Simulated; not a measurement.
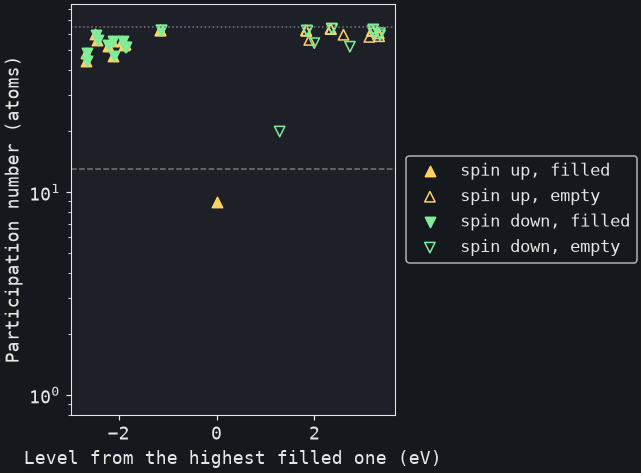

Levels near the gap of a 65-atom cell against the number of atoms over which each spreads (dotted: all atoms; dashed: a fifth of them). Host BP.

The material is B₃₂P₃₂F (defect cell), 65 atoms in the cell.

DFT, HSE06, PAW, plane waves, one k point, (0.25, 0.25, 0.25), 420 eV cutoff, Fermi-Dirac smearing of 0.01 eV.

> Which of these levels are localised (under the dashed line)?

1 of the 48 levels shown spreads over less than a fifth of the cell: 0.00 eV (spin up, filled, over about 9 atoms, mostly P).

> How far apart are the highest filled and the lowest empty level?

The lowest empty level lies 1.29 eV above the highest filled one.

One k point in a finite cell, so levels carry errors of tenths of an eV.

Run time: the HSE06 single point behind this (65 atoms in its input) needed 3.6 min (wall time) on 8 threads of Intel Xeon Platinum 8259CL. The host was shared with other jobs. The program was a development build.
